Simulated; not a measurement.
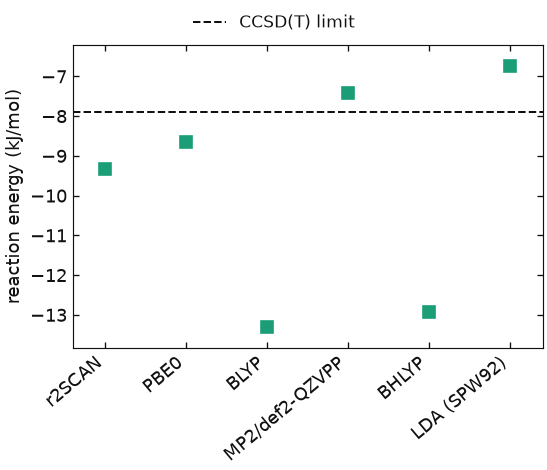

Electronic reaction energy of BH₂S₂Br (SB(S)Br) + HCl (Cl) → BHSBrCl (SB(Cl)Br) + H₂S (S) (SMILES in brackets) at several levels (functionals in def2-TZVPP unless a basis is named), isolated molecules at PBE0-D4 triple-zeta geometries, minima by their frequencies, no zero-point or thermal terms. The line is frozen-core CCSD(T) at the basis limit (MP2 extrapolated from triple and quadruple zeta, plus CCSD(T) less MP2 in a smaller set). The distance of MP2/def2-QZVPP to the limit includes basis error.

**Which level comes closest to the line (CCSD(T) limit), and which misses most?**

Closest MP2/def2-QZVPP (−7.4 kJ/mol), against −7.9 kJ/mol; farthest BLYP (−13.3 kJ/mol).

**Give the values.**

```
         level  kJ/mol  less CCSD(T) limit
        r2SCAN    −9.3                −1.4
          PBE0    −8.6                −0.8
          BLYP   −13.3                −5.4
MP2/def2-QZVPP    −7.4                 0.5
         BHLYP   −12.9                −5.0
   LDA (SPW92)    −6.7                 1.2
 CCSD(T) limit    −7.9                 0.0
```

Note: no scalar relativity up to krypton; outer-core shells are correlated without core-valence functions, which makes the correlated values less sure.
